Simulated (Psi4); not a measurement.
## Excited-state calculation, with input and output: BCl

BCl, SMILES [B]Cl, computed with TDA (B3LYP)/def2-TZVPD, RKS (Psi4 1.11).

The geometry comes from this level: GFN2-xTB.

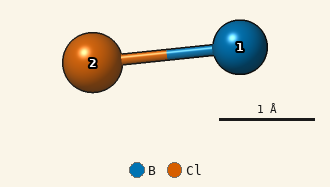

The structure as given in the input (ball-and-stick view, seen at a tilt; atoms are numbered from 1 in the order of the input).

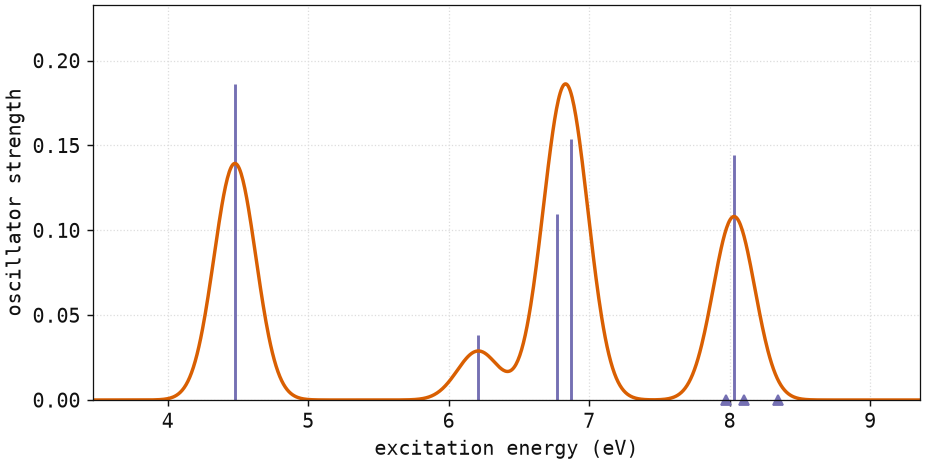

Computed excitations as sticks (degenerate states added up, dark ones marked on the axis), with a Gaussian envelope of 0.35 eV full width at half maximum, scaled to the tallest. Of the 12 states the lowest lies at 4.48 eV (f = 0.093); the strongest line is at 4.48 eV, or 277 nm (f = 0.186, summed over 2 states that lie within 0.004 eV).

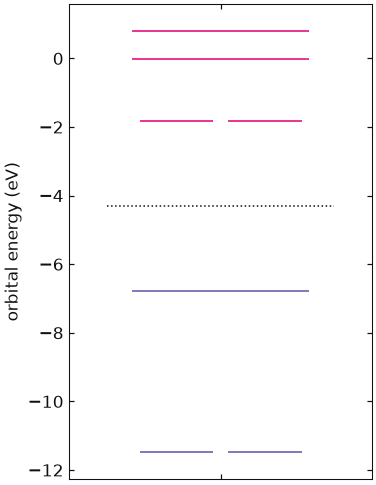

Orbital energies near the frontier; the dotted line parts filled from empty levels, and levels within 0.02 eV of each other stand side by side. Highest filled −6.79 eV, lowest empty −1.83 eV, 4.96 eV apart.

The input and output of the run follow.

### Input file (bcl.in)
```python
memory 1600 mb

molecule {
  0 1
  B      0.00000000     0.00000000     0.00000000
  Cl     0.00000000     0.00000000     2.98298938
  units au
  symmetry c1
}

set {
  basis                def2-TZVPD
  puream               true
  scf_type             pk
  dft_radial_points    99
  dft_spherical_points 590
  save_jk              true
}

from psi4.driver.procrouting.response.scf_response import tdscf_excitations
e_tot, wfn = energy("b3lyp", return_wfn=True)
states = tdscf_excitations(wfn, states=12, tda=True)
print_variables()
```

Launched with:
```bash
psi4 -n 1 bcl.in bcl.out
```

### What the program printed
```
Psi4 1.11 release

   => Loading Basis Set <=

    Name: DEF2-TZVPD
    Role: ORBITAL
    Keyword: BASIS

         ---------------------------------------------------------
                                   SCF
                              RKS Reference
                        1 Threads,   1525 MiB Core
         ---------------------------------------------------------

  ==> Geometry <==

    Molecular point group: c1
    Full point group: C_inf_v

    Geometry (in Bohr), charge = 0, multiplicity = 1:

       Center              X                  Y                   Z               Mass
    ------------   -----------------  -----------------  -----------------  -----------------
         B            0.000000000000     0.000000000000    -2.268723250851    11.009305360000
         CL           0.000000000000     0.000000000000     0.714266129149    34.968852682000

  Running in c1 symmetry.

  Rotational constants: A = ************  B =      0.80798  C =      0.80798 [cm^-1]
  Rotational constants: A = ************  B =  24222.65742  C =  24222.65742 [MHz]
  Nuclear repulsion =   28.494905335532909

  Charge       = 0
  Multiplicity = 1
  Electrons    = 22
  Nalpha       = 11
  Nbeta        = 11

  ==> Algorithm <==

  SCF Algorithm Type is PK.
  DIIS enabled.
  MOM disabled.
  Fractional occupation disabled.
  Guess Type is SAD.
  Energy threshold   = 1.00e-06
  Density threshold  = 1.00e-06
  Integral threshold = 1.00e-12

  ==> Primary Basis <==

  Basis Set: DEF2-TZVPD
    Blend: DEF2-TZVPD
    Number of shells: 29
    Number of basis functions: 83
    Number of Cartesian functions: 95
    Spherical Harmonics?: true
    Max angular momentum: 3

  ==> DFT Potential <==

   => LibXC <=

    Version 7.1.2

   => Composite Functional: B3LYP <=

    B3LYP Hyb-GGA Exchange-Correlation Functional

    Deriv               =              1
    GGA                 =           TRUE
    Meta                =          FALSE

    Exchange Hybrid     =           TRUE
    MP2 Hybrid          =          FALSE

   => Exchange Functionals <=

    0.0800   Slater exchange
    0.7200         Becke 88

   => Exact (HF) Exchange <=

    0.2000               HF

   => Correlation Functionals <=

    0.1900   Vosko, Wilk & Nusair (VWN5_RPA)
    0.8100   Lee, Yang & Parr

   => LibXC Density Thresholds  <==

    XC_HYB_GGA_XC_B3LYP:  1.00E-15

   => Molecular Quadrature <=

    Radial Scheme          =       TREUTLER
    Pruning Scheme         =           NONE
    Nuclear Scheme         =       TREUTLER

    Blocking Scheme        =         OCTREE
    BS radius alpha        =              1
    Pruning alpha          =              1
    Radial Points          =             99
    Spherical Points       =            590
    Total Points           =         113908
    Total Blocks           =            979
    Max Points             =            256
    Max Functions          =             83
    Weights Tolerance      =       1.00E-15

  ==> Integral Setup <==

  Using in-core PK algorithm.
   Calculation information:
      Number of atoms:                   2
      Number of AO shells:              29
      Number of primitives:             52
      Number of atomic orbitals:        95
      Number of basis functions:        83

      Integral cutoff                 1.00e-12
      Number of threads:                 1

  Performing in-core PK
  Using 12155682 doubles for integral storage.
  We computed 93514 shell quartets total.
  Whereas there are 94830 unique shell quartets.

  ==> DiskJK: Disk-Based J/K Matrices <==

    J tasked:                  Yes
    K tasked:                  Yes
    wK tasked:                  No
    Memory [MiB]:              899
    Schwarz Cutoff:          1E-12

  Cached 100.0% of DFT collocation blocks in 0.239 [GiB].

  Minimum eigenvalue in the overlap matrix is 3.3558263756E-04.
  Reciprocal condition number of the overlap matrix is 6.2900439871E-05.
    Using symmetric orthogonalization.

  ==> Pre-Iterations <==

  SCF Guess: Superposition of Atomic Densities via on-the-fly atomic UHF (no occupation information).

   -------------------------
    Irrep   Nso     Nmo
   -------------------------
     A         83      83
   -------------------------
    Total      83      83
   -------------------------

  ==> Iterations <==

                        Total Energy        Delta E     RMS |[F,P]|

   @RKS iter SAD:  -484.84919878585799   -4.84849e+02   0.00000e+00
   @RKS iter   1:  -484.93446404727098   -8.52653e-02   4.66157e-03 ADIIS/DIIS
   @RKS iter   2:  -484.90192605902524    3.25380e-02   4.90017e-03 ADIIS/DIIS
   @RKS iter   3:  -485.00714998879960   -1.05224e-01   1.17153e-03 ADIIS/DIIS
   @RKS iter   4:  -485.01103224584017   -3.88226e-03   2.00694e-04 ADIIS/DIIS
   @RKS iter   5:  -485.01115113249648   -1.18887e-04   5.01954e-05 DIIS
   @RKS iter   6:  -485.01116052845032   -9.39595e-06   4.31311e-06 DIIS
   @RKS iter   7:  -485.01116062098629   -9.25360e-08   6.06374e-07 DIIS
  Energy and wave function converged.

  ==> Post-Iterations <==

   Electrons on quadrature grid:
      Ntotal   =   22.0000000502 ; deviation = 5.022e-08

    Orbital Energies [Eh]
    ---------------------

    Doubly Occupied:

       1A   -101.587762     2A     -9.525910     3A     -7.282365
       4A     -7.280531     5A     -7.280531     6A     -6.831153
       7A     -0.928069     8A     -0.537537     9A     -0.421370
      10A     -0.421370    11A     -0.249569

    Virtual:

      12A     -0.067143    13A     -0.067143    14A     -0.000437
      15A      0.028878    16A      0.033016    17A      0.033016
      18A      0.081904    19A      0.100183    20A      0.100183
      21A      0.123793    22A      0.151176    23A      0.151176
      24A      0.174587    25A      0.201392    26A      0.201392
      27A      0.207449    28A      0.207449    29A      0.228248
      30A      0.243067    31A      0.243067    32A      0.265943
      33A      0.371534    34A      0.475518    35A      0.475518
      36A      0.493507    37A      0.493507    38A      0.547913
      39A      0.585939    40A      0.585939    41A      0.605213
      42A      0.605213    43A      0.652855    44A      0.752618
      45A      0.752618    46A      0.875584    47A      0.922428
      48A      0.971435    49A      0.971435    50A      1.133162
      51A      1.213528    52A      1.606467    53A      1.606467
      54A      1.666891    55A      1.666891    56A      1.726169
      57A      1.726169    58A      1.850011    59A      1.850011
      60A      1.869662    61A      1.888807    62A      1.888807
      63A      1.892361    64A      1.892361    65A      2.045265
      66A      2.045265    67A      2.060395    68A      2.141309
      69A      2.141309    70A      2.316824    71A      2.316824
      72A      2.387420    73A      2.387420    74A      2.443152
      75A      2.758843    76A      3.042041    77A      3.042041
      78A      3.360940    79A     10.772430    80A     10.772430
      81A     11.163923    82A     13.781153    83A     25.455301

    Final Occupation by Irrep:
              A
    DOCC [    11 ]
    NA   [    11 ]
    NB   [    11 ]

  @RKS Final Energy:  -485.01116062098629

   => Energetics <=

    Nuclear Repulsion Energy =             28.4949053355329092
    One-Electron Energy =                -723.8101190989895031
    Two-Electron Energy =                 236.3017580873706720
    DFT Exchange-Correlation Energy =     -25.9977049449004376
    Empirical Dispersion Energy =           0.0000000000000000
    VV10 Nonlocal Energy =                  0.0000000000000000
    Total Energy =                       -485.0111606209862884

Computation Completed

Properties will be evaluated at   0.000000,   0.000000,   0.000000 [a0]

Properties computed using the SCF density matrix

 Multipole Moments:

 ------------------------------------------------------------------------------------
     Multipole            Electronic (a.u.)      Nuclear  (a.u.)        Total (a.u.)
 ------------------------------------------------------------------------------------

 L = 1.  Multiply by 2.5417464519 to convert [e a0] to [Debye]
 Dipole X            :         -0.0000000            0.0000000           -0.0000000
 Dipole Y            :         -0.0000000            0.0000000           -0.0000000
 Dipole Z            :          0.1917997            0.7989079            0.9907077
 Magnitude           :                                                    0.9907077

 ------------------------------------------------------------------------------------

	total time  =          3 seconds =       0.05 minutes

******************************************************************************************
**********                               WARNING                                **********
**********       The names of excited state variables changed between 1.5       **********
**********     and 1.6. For a quick solution, remove the symmetry specifier     **********
**********   from the variable name. For full details, see 'Notes on Psivars'   **********
**********                        in the documentation.                         **********
******************************************************************************************

         ---------------------------------------------------------
                         TDSCF excitation energies
         ---------------------------------------------------------

  ==> Options <==

     Residual threshold  : 1.0000e-04
     Initial guess       : denominators
     Reference           : RHF
     Solver type         : TDA (Davidson)

  ==> Requested Excitations <==

      12 singlet states with A symmetry

  ==> Seeking the lowest 12 singlet states with A symmetry

                         Generalized Davidson Solver

  ==> Options <==

    Max number of iterations        = 60
    Eigenvector tolerance           = 1.0000e-04
    Max number of expansion vectors = 2400

  => Iterations <=
                           Max[D[value]]     Max[|R|]   # vectors
  DavidsonSolver iter   1:   3.06866e-01  7.43794e-02     48
  DavidsonSolver iter   2:   4.65515e-03  6.38575e-03     60
  DavidsonSolver iter   3:   3.35160e-05  5.24856e-04     72
  DavidsonSolver iter   4:   7.56824e-08  9.16091e-05     80      Converged

******************************************************************************************
**********                               WARNING                                **********
**********  Length-gauge rotatory strengths are **NOT** gauge-origin invariant  **********
******************************************************************************************

                                    Excitation Energy         Total Energy        Oscillator Strength             Rotatory Strength
     #   Sym: GS->ES (Trans)        au              eV              au          au (length)    au (velocity)    au (length)    au (velocity)
    ---- -------------------- --------------- --------------- --------------- --------------- --------------- --------------- ---------------
     1        A->A (1 A)       0.16458         4.47847        -484.84658       0.0931          0.0000          0.0000         -0.0000
     2        A->A (1 A)       0.16458         4.47847        -484.84658       0.0931          0.0000         -0.0000          0.0000
     3        A->A (1 A)       0.22821         6.20989        -484.78295       0.0385          0.0183         -0.0000         -0.0000
     4        A->A (1 A)       0.24881         6.77035        -484.76235       0.1099          0.1040          0.0000          0.0000
     5        A->A (1 A)       0.25261         6.87374        -484.75856       0.0770          0.0548          0.0000          0.0000
     6        A->A (1 A)       0.25261         6.87374        -484.75856       0.0770          0.0548         -0.0000         -0.0000
     7        A->A (1 A)       0.29299         7.97266        -484.71817       0.0000          0.0000          0.0000          0.0000
     8        A->A (1 A)       0.29514         8.03121        -484.71602       0.1445          0.1445          0.0000          0.0000
     9        A->A (1 A)       0.29781         8.10376        -484.71335       0.0000          0.0000          0.0000         -0.0000
     10       A->A (1 A)       0.29781         8.10376        -484.71335       0.0000          0.0000          0.0000          0.0000
     11       A->A (1 A)       0.30660         8.34309        -484.70456       0.0000          0.0000         -0.0000          0.0000
     12       A->A (1 A)       0.30660         8.34309        -484.70456       0.0000          0.0000          0.0000         -0.0000

Contributing excitations
Only contributions with abs(coeff) > 1.00e-01 will be printed:

Excited State    1 (1 A):   0.16458 au   276.85 nm f = 0.0931
  Sums of squares: Xssq =  1.000000e+00
     11a  ->  12a     0.989191 (97.850%)

Excited State    2 (1 A):   0.16458 au   276.85 nm f = 0.0931
  Sums of squares: Xssq =  1.000000e+00
     11a  ->  13a    -0.989191 (97.850%)

Excited State    3 (1 A):   0.22821 au   199.66 nm f = 0.0385
  Sums of squares: Xssq =  1.000000e+00
     11a  ->  14a     0.991348 (98.277%)

Excited State    4 (1 A):   0.24881 au   183.13 nm f = 0.1099
  Sums of squares: Xssq =  1.000000e+00
     11a  ->  15a     0.991890 (98.385%)

Excited State    5 (1 A):   0.25261 au   180.37 nm f = 0.0770
  Sums of squares: Xssq =  1.000000e+00
     11a  ->  16a    -0.993720 (98.748%)

Excited State    6 (1 A):   0.25261 au   180.37 nm f = 0.0770
  Sums of squares: Xssq =  1.000000e+00
     11a  ->  17a    -0.993720 (98.748%)

Excited State    7 (1 A):   0.29299 au   155.51 nm f = 0.0000
  Sums of squares: Xssq =  1.000000e+00
      9a  ->  13a     0.705577 (49.784%)
     10a  ->  12a    -0.705577 (49.784%)

Excited State    8 (1 A):   0.29514 au   154.38 nm f = 0.1445
  Sums of squares: Xssq =  1.000000e+00
     11a  ->  18a     0.982564 (96.543%)
     11a  ->  21a     0.125390 ( 1.572%)

Excited State    9 (1 A):   0.29781 au   153.00 nm f = 0.0000
  Sums of squares: Xssq =  1.000000e+00
      9a  ->  12a    -0.198358 ( 3.935%)
      9a  ->  13a    -0.676992 (45.832%)
     10a  ->  12a    -0.676991 (45.832%)
     10a  ->  13a     0.198369 ( 3.935%)

Excited State   10 (1 A):   0.29781 au   153.00 nm f = 0.0000
  Sums of squares: Xssq =  1.000000e+00
      9a  ->  12a     0.676992 (45.832%)
      9a  ->  13a    -0.198363 ( 3.935%)
     10a  ->  12a    -0.198363 ( 3.935%)
     10a  ->  13a    -0.676992 (45.832%)

Excited State   11 (1 A):   0.30660 au   148.61 nm f = 0.0000
  Sums of squares: Xssq =  1.000000e+00
     11a  ->  19a     0.998719 (99.744%)

Excited State   12 (1 A):   0.30660 au   148.61 nm f = 0.0000
  Sums of squares: Xssq =  1.000000e+00
     11a  ->  20a     0.998719 (99.744%)

******************************************************************************************
**********                               WARNING                                **********
**********       The names of excited state variables changed between 1.5       **********
**********     and 1.6. For a quick solution, remove the symmetry specifier     **********
**********   from the variable name. For full details, see 'Notes on Psivars'   **********
**********                        in the documentation.                         **********
******************************************************************************************

  Variable Map:
  ----------------------------------------------------------------------------
  "CURRENT ENERGY"              =>    -485.011160620986
  "CURRENT REFERENCE ENERGY"    =>    -485.011160620986
  "DD SOLVATION ENERGY"         =>       0.000000000000
  "DFT FUNCTIONAL TOTAL ENERGY" =>    -485.011160620986
  "DFT TOTAL ENERGY"            =>    -485.011160620986
  "DFT VV10 ENERGY"             =>       0.000000000000
  "DFT XC ENERGY"               =>     -25.997704944900
  "GRID ELECTRONS ALPHA"        =>      11.000000025112
  "GRID ELECTRONS BETA"         =>      11.000000025112
  "GRID ELECTRONS TOTAL"        =>      22.000000050225
  "NUCLEAR REPULSION ENERGY"    =>      28.494905335533
  "ONE-ELECTRON ENERGY"         =>    -723.810119098990
  "PCM POLARIZATION ENERGY"     =>       0.000000000000
  "PE ENERGY"                   =>       0.000000000000
  "SCF ITERATION ENERGY"        =>    -485.011160620986
  "SCF ITERATIONS"              =>       7.000000000000
  "SCF TOTAL ENERGY"            =>    -485.011160620986
  "TWO-ELECTRON ENERGY"         =>     236.301758087371
  "XC GRID RADIAL POINTS"       =>      99.000000000000
  "XC GRID SPHERICAL POINTS"    =>     590.000000000000
  "XC GRID TOTAL POINTS"        =>  113908.000000000000

  Array Variable Map:
  ----------------------------------------------------------------------------
  "CURRENT DIPOLE"              =>      -0.000000000339 ... 0.990707664618 1 by 3
  "SCF DIPOLE"                  =>      -0.000000000339 ... 0.990707664618 1 by 3
  "SCF TOTAL ENERGIES"          =>    -484.849198785858 ... -485.011160620986 1 by 8

    Psi4 run time: 0:00:15.64
```

### Summary

```json
{"quantity": "outcome", "value": "converged"}
{"quantity": "total energy", "value": "−485.011161 hartree"}
{"quantity": "basis functions", "value": "83"}
{"quantity": "HOMO", "value": "−6.79 eV"}
{"quantity": "LUMO", "value": "−1.83 eV"}
{"quantity": "dipole moment", "value": "2.52 D"}
{"quantity": "lowest excitation", "value": "4.48 eV"}
{"quantity": "hardware", "value": "1 thread of Intel Xeon (Granite Rapids), 192 GiB of memory available, shared host"}
{"quantity": "wall time", "value": "17 s"}
{"quantity": "peak memory", "value": "0.56 GiB"}
```
